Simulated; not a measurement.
# Be2ZnSe3: further runs on a relaxed guess

This session takes a relaxed cell of Be2ZnSe3 and sets out to see whether it has a gap, which orbitals make up the states near it and how charge is shared, tighten the relaxation, test it by its phonons and get the carriers' masses.

Program: an electronic-structure code. Level of theory: DFT PBE, scalar-relativistic, plane waves, PAW. These are calculated values, not measurements.

2 further runs of the same task are left out: 1 that didn't finish, 1 set aside as unsound or not needed.

## Step 1: The starting structure

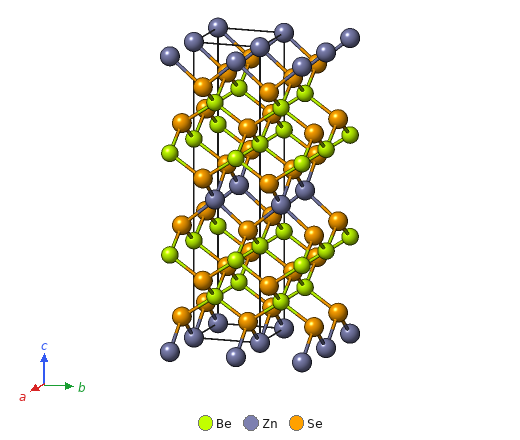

Start, viewed slightly off an axis; beryllium green, zinc blue, selenium orange. 2×2×1 cells are drawn. Atoms on the faces are drawn again on the opposite ones. The cell drawn here is the conventional one.

Structure file:

```cif
data_structure
_symmetry_space_group_name_H-M 'I-4m2'
_symmetry_Int_Tables_number 119
_cell_length_a 3.7744
_cell_length_b 3.7744
_cell_length_c 16.2574
_cell_angle_alpha 90.000
_cell_angle_beta 90.000
_cell_angle_gamma 90.000
_cell_volume 231.60
loop_
_atom_site_label
_atom_site_type_symbol
_atom_site_symmetry_multiplicity
_atom_site_Wyckoff_symbol
_atom_site_fract_x
_atom_site_fract_y
_atom_site_fract_z
_atom_site_occupancy
Be1 Be 4 e 0.00000 0.00000 0.32800 1
Zn1 Zn 2 a 0.00000 0.00000 0.00000 1
Se1 Se 4 f 0.50000 0.00000 0.40455 1
Se2 Se 2 c 0.00000 0.50000 0.25000 1
```

The cell was relaxed beforehand at this level, from a generated guess; it is a trial structure. At a tolerance of 0.02 Å it has space group I-4m2 (No. 119); it has 19.30 Å³/atom, an uncorrected energy of -0.74 eV/atom over the elements.

## Step 2: Bands, states and charges

input.yaml

```yaml
crystal:
  lattice:
    - [-1.8871845524, 1.8871845524, 8.1287057657]
    - [1.8871845524, -1.8871845524, 8.1287057657]
    - [1.8871845524, 1.8871845524, -8.1287057657]
  atoms:
    - { symbol: Be, position: [0.3279990005, 0.3279990005, 0.0] }
    - { symbol: Be, position: [0.6720009995, 0.6720009995, 0.0] }
    - { symbol: Zn, position: [0.0, 0.0, 0.0] }
    - { symbol: Se, position: [0.4045472151, 0.9045472151, 0.5] }
    - { symbol: Se, position: [0.75, 0.25, 0.5] }
    - { symbol: Se, position: [0.0954527849, 0.5954527849, 0.5] }
basis:
  ecutwfc: 420
kpoints:
  mp_grid: { grid: [8, 8, 8] }
  band_path:
    path:
      - [[0.0, 0.0, 0.0], [0.0, 0.0, 0.5], [0.25, 0.25, 0.25], [0.0, 0.5, 0.0], [0.0, 0.0, 0.0], [0.5, 0.5, -0.5], [0.26347491, 0.73652509, -0.26347491]]
      - [[-0.26347491, 0.26347491, 0.26347491], [0.0, 0.0, 0.0]]
      - [[0.0, 0.0, 0.5], [-0.02694982, 0.02694982, 0.5]]
      - [[0.5, 0.5, -0.02694982], [0.5, 0.5, -0.5]]
    npoints: 14
hamiltonian:
  xc: pbe
scf:
  occupations: { method: gaussian, width: 0.02 }
  n_extra_bands: 15
output:
  forces: true
  stress: true
  eigenvalues: true
  populations: true
  dos: { projected: true, de: 0.02, nscf_kmesh: { grid: [12, 12, 12] } }
  bader: true
```

Command:

```bash
$ dft run input.yaml --threads 1 --pin off --max-ram 2560MiB --backend cpu --events-out ev --progress --plain --runs-dir out
```

The program printed:

```text
Warning: RAYON_NUM_THREADS=1 ignored (pool sized by the plan → 1); use --threads N
basis.fft_grid_basis auto: the FFT boxes are laid along the combinations [[1, 0, 1], [0, 1, 1], [0, 0, 1]] of the cell's own vectors, 3.774, 3.774 and 8.556 Å long. The dense box has 27×27×60 points. Along the cell's own vectors, as sized, it would have 60×60×60, 4.94 times as many. Of the 8 symmetry operations that the crystal satisfies within crystal.symmetry.tolerance (time reversal apart; of a slab, those that keep its plane) the dense box along the cell's own vectors carries 8, and the one as laid loses 6 of those. basis.fft_grid_basis: typed keeps the cell's own vectors: state it where this run's energies or levels are differenced outside the engine with another run's, or held beside a run that keeps those vectors.
scf.n_extra_bands = 15 over 32 filled bands (N_el = 64.0): the run solves 47 bands
Engine: dft, x86_64-unknown-linux-gnu
Pseudopotentials: kind: paw
Pseudopotential: Be, paw, valence charge 2, recommended cutoff 420 eV (normal), Be.paw
Pseudopotential: Zn, paw, valence charge 12, recommended cutoff 420 eV (normal), Zn.paw
Pseudopotential: Se, paw, valence charge 16, recommended cutoff 420 eV (normal), Se.paw
Functional definition: PBE
  parameter kappa = 0.804
  parameter beta = 0.06672455060314922
  exchange = pbe_x(kappa = kappa, mu = beta*pi^2/3)
  correlation = pbe_c(beta = beta)
Crystal: 6 atoms, lattice volume = 115.800 Å³
Basis set: ecut = 420 eV, 2247 PW (Γ), FFT grids on a1+a3, a2+a3, a3, exchange–correlation on 54×54×120 points (8 copies of the dense FFT grid, shifted against one another)
Bands: 47, of which v1, the nominal top of the filled ones, is band 32 counted from 1 (31 counted from 0)
Symmetry: 8 space group operations
Space group: I-4m2 (ITA 119), of the structure as read, at distance tolerance 4.9e-5 Å
k-points: 59 of 512 (time reversal used)
Non-local potential: Be, projectors of the file, l = 0: 2, l = 1: 2, l = 2: 1
Non-local potential: Zn, projectors of the file, l = 0: 2, l = 1: 2, l = 2: 3, l = 3: 1
Non-local potential: Se, projectors of the file, l = 0: 2, l = 1: 2, l = 2: 3, l = 3: 1
PAW form: soft (Blöchl's): semilocal exchange-correlation on the pseudo side does not see the compensation charge
PAW one-centre angular grid: Be, 110 points (default); XC on 64 Gauss nodes
PAW one-centre angular grid: Zn, 590 points (default); XC on 64 Gauss nodes
PAW one-centre angular grid: Se, 590 points (default); XC on 64 Gauss nodes
Initial density: superposition of atomic densities (neutral atoms: chi_scale 0, normalization atom), corrected by the library's trained network
Initial wavefunctions: pseudopotential atomic-orbital guess
Functional: x = pbe(κ = 0.804, μ = 0.2195149727645171), c = pbe(β = 0.06672455060314922)
SCF iter   1: F=—  HF=-19916.247917 eV  |F-HF|=—  |Δ(HF+E_count)|=         —  Δρ=6.43e-4  dr2=8.92e-4  ethr=1.77e-3  ⟨swp⟩=7.7  Hψ=12345  notcnv=0  defer=149
preconditioner: auto → Resta (q_TF=auto, 2.472 Å⁻¹)  ε∞=3.5  [insulator: Δε(μ)=2.646 eV  Ē_g=12.831 eV  σ=0.020 eV  W_gap=1.00  n_scr=26 (ndim 8)  ℏωp=20.1 eV  f_vac=0.038  D(μ)=0.00/eV (n_scr^D=0)  ε∞_Penn≈3.5]
SCF iter   2: F=—  HF=-19916.248042 eV  |F-HF|=—  |Δ(HF+E_count)|=   1.26e-4  Δρ=5.22e-4  dr2=4.97e-4  ethr=1.39e-6  ⟨swp⟩=2.0  Hψ=4680  notcnv=0  defer=351
SCF iter   3: F=—  HF=-19916.248001 eV  |F-HF|=—  |Δ(HF+E_count)|=   4.11e-5  Δρ=2.58e-4  dr2=1.15e-4  ethr=7.77e-7  ⟨swp⟩=2.0  Hψ=3061  notcnv=0  defer=351
SCF iter   4: F=—  HF=-19916.248033 eV  |F-HF|=—  |Δ(HF+E_count)|=   3.17e-5  Δρ=1.50e-4  dr2=1.83e-5  ethr=1.80e-7  ⟨swp⟩=2.0  Hψ=3288  notcnv=0  defer=351
SCF iter   5: F=—  HF=-19916.248003 eV  |F-HF|=—  |Δ(HF+E_count)|=   2.95e-5  Δρ=5.63e-5  dr2=3.80e-6  ethr=2.85e-8  ⟨swp⟩=2.0  Hψ=3111  notcnv=0  defer=351
SCF iter   6: F=—  HF=-19916.248004 eV  |F-HF|=—  |Δ(HF+E_count)|=   7.88e-7  Δρ=2.36e-5  dr2=8.35e-7  ethr=5.94e-9  ⟨swp⟩=2.0  Hψ=3105  notcnv=0  defer=351
SCF iter   7: F=-19916.248004 eV  HF=-19916.248004 eV  |F-HF|=3.11e-8  |Δ(HF+E_count)|=   1.36e-7  Δρ=5.21e-6  dr2=2.65e-8  ethr=1.56e-10  ⟨swp⟩=9.4  Hψ=14733  notcnv=0
SCF 1 converged in 7 iterations: F = -19916.248004 eV  dr2 = 2.65e-8
NSCF: frozen V_eff on 130 k-points
NSCF: frozen V_eff on 163 k-points
SCF converged after 7 iterations
Free energy (F): -19916.248004 eV
Harris-Foulkes:  -19916.248004 eV  (|F-HF|=3.11e-8)
Internal energy: -19916.248004 eV  (E = F + TS)
E sigma→0 (E₀):  -19916.248004 eV
Fermi energy:    8.101758 eV
--- Per-component energies (eV) ---
  E_band       = -1159.005516
  E_kinetic    = 526.302995
  E_local      = -9638.407559  (includes V_loc(G=0)·N_el)
  E_nonlocal   = -1165.634829
  E_hartree    = 4623.743608
  E_xc         = -488.913803
  E_vxc        = -387.685810  (∫ρ·V_xc dr)
  E_paw        = -7680.002453  (= ΣΔE_a)
  E_vpaw       = 258.931899  (= ΣTr[D̂ρ^β])
  E_aug_tail   = -0.002112  (compensation charges beyond the density's cutoff)
  E_ewald      = -6093.333851
  E_smearing   = -0.000000  (= −TS)
  E_closure    = -0.000000  (closes the sum)
  Σ components = -19916.248004   (vs F -19916.248004, Δ=0.00e0)
--- Forces (eV/Å), atoms counted from 1 ---
  atom   1  Be     0.00000000     0.00000000    -0.00027358
  atom   2  Be     0.00000000    -0.00000000     0.00027358
  atom   3  Zn     0.00000000     0.00000000     0.00000000
  atom   4  Se    -0.00000000     0.00000000    -0.00551996
  atom   5  Se    -0.00000000     0.00000000     0.00000000
  atom   6  Se    -0.00000000    -0.00000000     0.00551996
  max |Σ_I F_I| component: 1.17e-17 eV/Å
--- Stress (GPa, compression-positive) ---
       -0.003922       0.000000       0.000000
        0.000000      -0.003922       0.000000
       -0.000000       0.000000      -0.026887
  P = ⅓ Tr σ = -0.0116 GPa (-0.116 kbar)
--- Band table (eV; the first three rows and the last of 59) ---
  k-point 0: bands = ["-40.0561", "-40.0561", "-40.0557", "-40.0557", "-40.0550", "-40.0550", "-40.0456", "-40.0455", "-40.0431", "-40.0404", "-40.0403", "-40.0376", "-40.0354", "-40.0354", "-40.0294", "-6.8123", "-5.9191", "-5.6273", "0.2921", "0.3579", "0.3579", "0.4705", "0.6233", "2.4192", "3.0627", "4.3246", "4.3246", "4.9581", "4.9581", "6.5153", "6.7753", "6.7753", "9.4435", "9.6949", "10.2662", "11.1442", "11.6252", "11.9887", "11.9887", "12.1478", "15.6953", "15.6953", "15.9718", "16.3313", "16.3313", "17.7557", "18.0072"]
  k-point 1: bands = ["-40.0561", "-40.0561", "-40.0557", "-40.0557", "-40.0550", "-40.0550", "-40.0454", "-40.0453", "-40.0430", "-40.0404", "-40.0404", "-40.0376", "-40.0354", "-40.0354", "-40.0293", "-6.6379", "-5.8333", "-5.5694", "0.3362", "0.3484", "0.3794", "0.5080", "0.6012", "2.1747", "2.8396", "3.9643", "4.1709", "4.7884", "4.7892", "5.6630", "6.0918", "6.3342", "10.5769", "10.5988", "11.1401", "11.4683", "11.9372", "12.5076", "12.7474", "13.0973", "13.9292", "14.0208", "15.7412", "16.0377", "16.7283", "17.1323", "18.5183"]
  k-point 2: bands = ["-40.0562", "-40.0561", "-40.0558", "-40.0557", "-40.0549", "-40.0549", "-40.0450", "-40.0450", "-40.0426", "-40.0405", "-40.0405", "-40.0377", "-40.0355", "-40.0355", "-40.0292", "-6.1714", "-5.6273", "-5.4469", "0.3435", "0.4053", "0.4928", "0.5135", "0.6039", "1.9317", "2.4054", "3.2122", "3.4718", "3.7917", "4.7790", "5.1890", "5.2285", "5.5069", "10.4445", "10.7644", "11.6622", "12.2974", "12.9504", "13.3323", "13.9158", "14.2465", "14.5249", "14.9061", "15.3458", "15.8734", "16.0767", "17.0070", "17.1440"]
  k-point 58: bands = ["-40.0561", "-40.0561", "-40.0557", "-40.0557", "-40.0550", "-40.0550", "-40.0456", "-40.0455", "-40.0431", "-40.0404", "-40.0403", "-40.0376", "-40.0354", "-40.0354", "-40.0294", "-6.6067", "-6.4038", "-5.3196", "0.3592", "0.3592", "0.3600", "0.4394", "0.6233", "1.7453", "4.1169", "4.1169", "4.6820", "4.9724", "5.5476", "5.5476", "6.2627", "6.2627", "9.4282", "10.5389", "10.8181", "11.1808", "11.4526", "11.9956", "13.0119", "13.0119", "13.6921", "13.6921", "15.2424", "16.3560", "17.9675", "17.9675", "18.6911"]
--- Löwdin populations: 6 sites ---
  site symbol       q [e]
     0     Be      0.6187
     1     Be      0.6187
     2     Zn     10.7644
     3     Se     17.0539
     4     Se     17.0429
     5     Se     17.0539
  spilling = 0.013240 (of n_electrons = 64.000000)
--- Bader charges: 6 sites ---
  site symbol  charge [e]  shift [e]
     0     Be      1.5706     0.0001
     1     Be      1.5707     0.0001
     2     Zn      0.7372     0.0006
     3     Se     -1.1586     0.0002
     4     Se     -1.5613     0.0001
     5     Se     -1.1586     0.0002
  estimated error of the sums over rays = 3.2e-4 e
```

Wall time 3 min (1 thread of Intel Xeon Platinum 8375C at 2.90GHz (Ice Lake), shared host); peak memory 0.8 GiB.

Per atom:

```tsv
atom	Löwdin electrons	Bader charge (e)	Bader volume (Å³)
Be1	0.62	+1.57	2.8
Be2	0.62	+1.57	2.8
Zn3	10.76	+0.74	14.9
Se4	17.05	-1.16	31.1
Se5	17.04	-1.56	33.1
Se6	17.05	-1.16	31.1
```

The Löwdin counts miss 0.85 of the 64 electrons, which the atomic orbitals do not span, so they are no charges.

From bands.tsv, the levels nearest the gap at the path's corners, in eV from the valence-band top:

| point | band 29 | band 30 | band 31 | band 32 | band 33 | band 34 | band 35 | band 36 |
| --- | --- | --- | --- | --- | --- | --- | --- | --- |
| Γ | -1.82 | -0.26 | 0.00 | 0.00 | 2.67 | 2.92 | 3.49 | 4.37 |
| X | -2.99 | -2.88 | -2.47 | -2.45 | 2.69 | 3.46 | 4.40 | 4.43 |
| P | -2.95 | -2.73 | -2.53 | -2.53 | 3.10 | 3.24 | 3.57 | 4.75 |
| N | -1.46 | -1.45 | -1.09 | -0.46 | 3.27 | 4.36 | 4.52 | 5.43 |
| Γ | -1.82 | -0.26 | 0.00 | 0.00 | 2.67 | 2.92 | 3.49 | 4.37 |
| M | -1.23 | -1.23 | -0.51 | -0.51 | 2.65 | 3.76 | 4.04 | 4.41 |
| S | -1.46 | -1.39 | -1.35 | -0.45 | 3.37 | 3.92 | 4.53 | 5.48 |
| S0 | -1.46 | -1.39 | -1.35 | -0.45 | 3.37 | 3.92 | 4.53 | 5.48 |
| Γ | -1.82 | -0.26 | 0.00 | 0.00 | 2.67 | 2.92 | 3.49 | 4.37 |
| X | -2.99 | -2.88 | -2.47 | -2.45 | 2.69 | 3.46 | 4.40 | 4.43 |
| R | -2.92 | -2.85 | -2.48 | -2.47 | 2.74 | 3.50 | 4.41 | 4.45 |
| G | -2.92 | -2.85 | -2.48 | -2.47 | 2.74 | 3.50 | 4.41 | 4.45 |
| M | -1.23 | -1.23 | -0.51 | -0.51 | 2.65 | 3.76 | 4.04 | 4.41 |

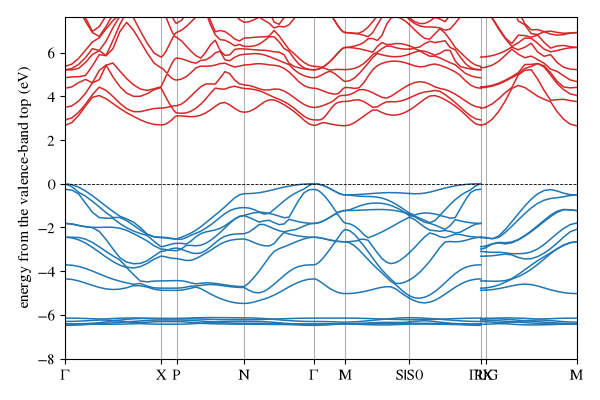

Bands along the path; filled bands blue, empty bands red. Deeper bands lie below the window drawn.

Counts of states by energy window (eV from the valence-band top), total and by projection:

```
from  to  total  Be 2s  Zn 3d  Se 4p
  -6  -5   0.71   0.05   0.02   0.53
  -5  -4   3.89   0.49   0.17   2.72
  -4  -3   2.82   0.11   0.09   2.35
  -3  -2   4.41   0.08   0.09   3.89
  -2  -1   4.42   0.03   0.10   3.95
  -1   0   1.74   0.00   0.06   1.59
   0   1   0.00   0.00   0.00   0.00
   1   2   0.00   0.00   0.00   0.00
   2   3   0.10   0.00   0.00   0.00
   3   4   2.71   0.18   0.00   0.35
   4   5   3.39   0.50   0.00   0.35
   5   6   4.19   0.48   0.00   0.38
   6   7   4.51   0.43   0.00   0.38
   7   8   3.60   0.34   0.00   0.29
```

A further 46 or so states lie below the table's range.

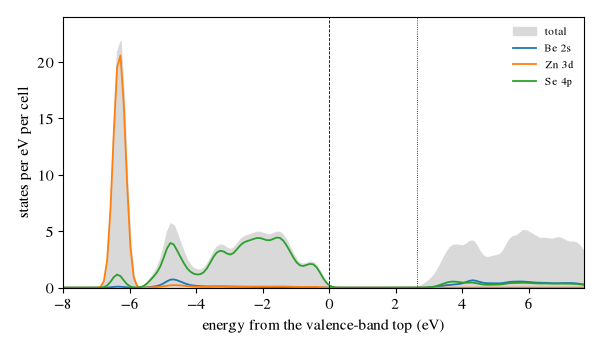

Total and projected density of states, smoothed over about 0.40 eV. The dotted line marks the lowest empty level found on the path.

(Continued in part 2 of 3.)
